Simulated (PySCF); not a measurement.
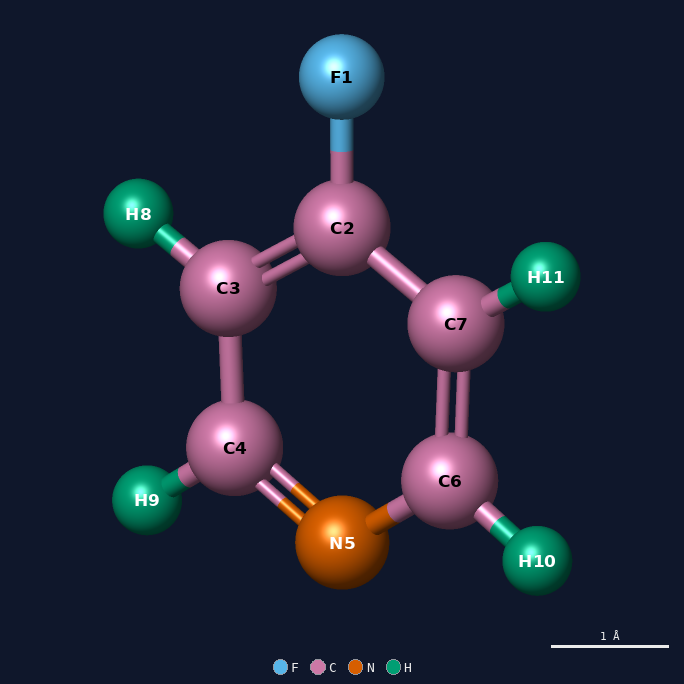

The view is orthographic, and the bar gives the scale. Computed geometry: PBE0-D3(BJ)/def2-SVP optimisation. No frequency run is at hand to confirm it as a minimum.

Write Cartesian coordinates in Å in the frame of the picture: x to the right, y up, z towards the viewer, origin at the mean of the atomic positions.

```xyz
11
C5H4FN
F    0.00   2.42   0.53
C    0.00   1.12   0.25
C   -0.98   0.60  -0.59
C   -0.92  -0.77  -0.85
N    0.00  -1.59  -0.35
C    0.92  -1.06   0.44
C    0.98   0.30   0.79
H   -1.75   1.24  -1.01
H   -1.68  -1.22  -1.51
H    1.68  -1.74   0.85
H    1.75   0.70   1.44
```

Cost: the PBE0-D3(BJ)/def2-SVP geometry optimisation behind this (11 atoms in its input) took 35 s of wall time on one thread (processor not recorded).
